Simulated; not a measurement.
**BBrClH₃OSi (SMILES ClBO[SiH2]Br): density, localisation and related maps**

Input

```
crystal:
  periodic: [false, false, false]
  atoms:
    - symbol: B
      position_ang: [2.164131, 1.264068, -2.302750]
    - symbol: Br
      position_ang: [0.219050, 2.371076, 0.905139]
    - symbol: Cl
      position_ang: [3.271785, 0.671059, -1.050699]
    - symbol: O
      position_ang: [0.840618, 1.332785, -2.064824]
    - symbol: Si
      position_ang: [-0.129043, 0.938361, -0.749890]
    - symbol: H
      position_ang: [2.615561, 1.595944, -3.365749]
    - symbol: H
      position_ang: [-1.525103, 1.086080, -1.216410]
    - symbol: H
      position_ang: [0.182467, -0.434864, -0.284672]
basis:
  gaussian: {orbitals: def2-TZVPD}
hamiltonian: {xc: {name: PBE0}}
output: {forces: true, orbitals: {seedname: orbitals}}
```

Launched as:

```sh
dft run input.yaml --threads 2 --pin off --max-ram 4350MiB --events-out events.jsonl --progress --plain --runs-dir runs
```

Geometry: r2SCAN-D4/def2-SVP.

Method: isolated molecule in a Gaussian basis; Kohn-Sham density functional theory, functional PBE0.

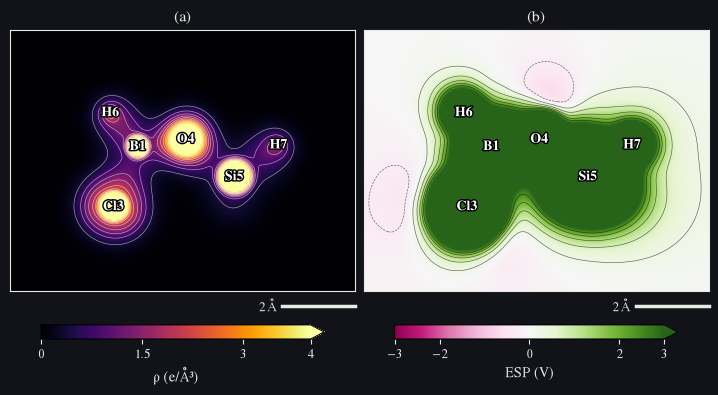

Figure 1. (a) total electron density; (b) molecular electrostatic potential on the plane of atoms B1, O4 and Si5.

**What does the map show?**

- The section cuts through B, Cl, O, Si and H sites.
- B–O (1.35 Å): the density is about 2.2 e/Å³ at the midpoint.
- Si–O (1.68 Å): ρ at the midpoint is about 1.1 e/Å³.
- B–Cl (1.77 Å): ρ at the midpoint is about 1.3 e/Å³.
- B–H (1.20 Å): ρ at the midpoint is about 1.3 e/Å³.
- Si–H (1.48 Å): ρ is about 0.86 e/Å³ halfway.
- In this plane, outside the dense part of the molecule, the potential is most negative (−0.7 V) near O4.

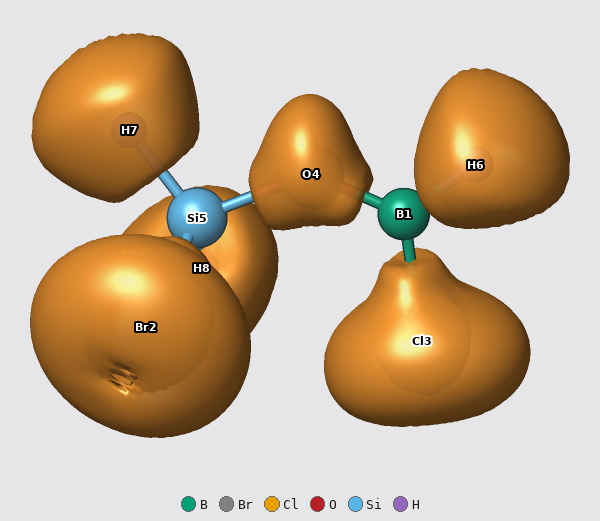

Figure 2. Isosurface of the electron localisation function at 0.75 (orange), seen across its widest extent. Core shells and regions of very low density are left out.

**Identify the bonds, lone pairs and shells in this picture.**

The ELF exceeds this value in three regions around hydrogen nuclei, one region on Br in which the atom's valence shell and bonds are merged, one region on Cl in which the atom's valence shell and bonds are merged and one region on O in which the atom's valence shell and bonds are merged.


B–O (1.35 Å): the ELF peaks at about 0.90 between the atoms; a polar covalent bond. Si–O (1.68 Å): the ELF peaks at about 0.90 between the atoms, as expected for a shared but strongly polarised pair.

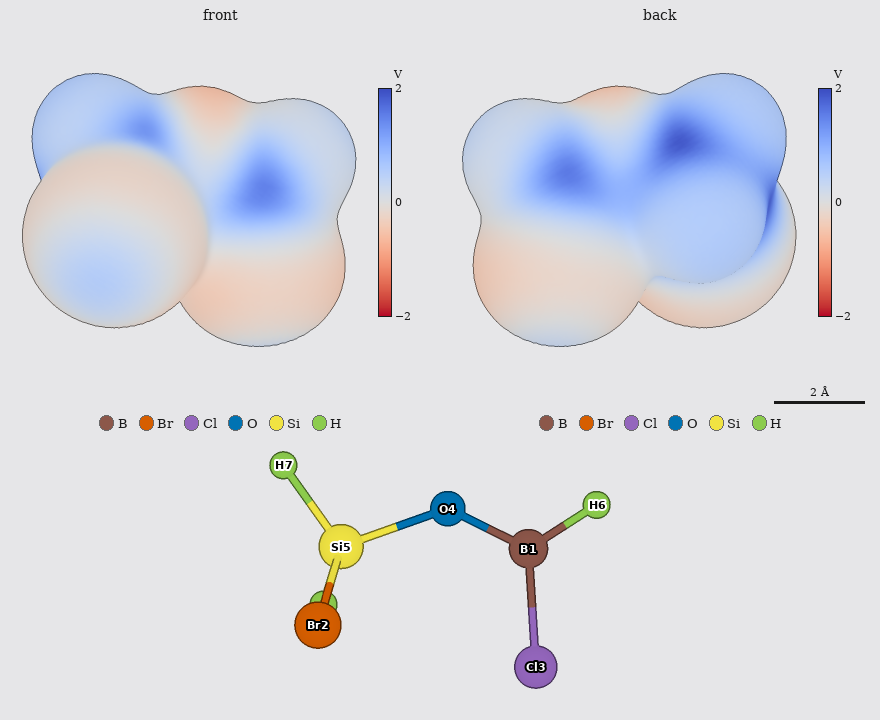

Figure 3. The molecular electrostatic potential painted on the density surface at 0.002 e/bohr³, seen from the front and from behind; red is negative and blue positive. The bare structure is drawn below in the same view.

**Which sites attract a positive test charge, and which a negative one?**

A positive charge is drawn to the negative regions and a negative charge to the positive ones. The most negative region (about −0.5 V, or −12 kcal/mol for a unit charge) lies over O4, the most positive (about +1.7 V, or +39 kcal/mol for a unit charge) over Si5. Br2 shows a σ-hole: about +0.5 V, or +12 kcal/mol for a unit charge at the tip opposite its bond, against about −0.2 V on its flanks. Cl3 shows a σ-hole: about +0.3 V at the tip opposite its bond, against about −0.2 V on its flanks.

**What dipole moment does the calculation give?**

Its dipole moment is 1.37 D.

Time and hardware: the run behind this (8 atoms in its input) took 21 s of wall time on 2 threads of AMD EPYC (Zen 3). The host was shared, so the time is rough. The program was a development build.
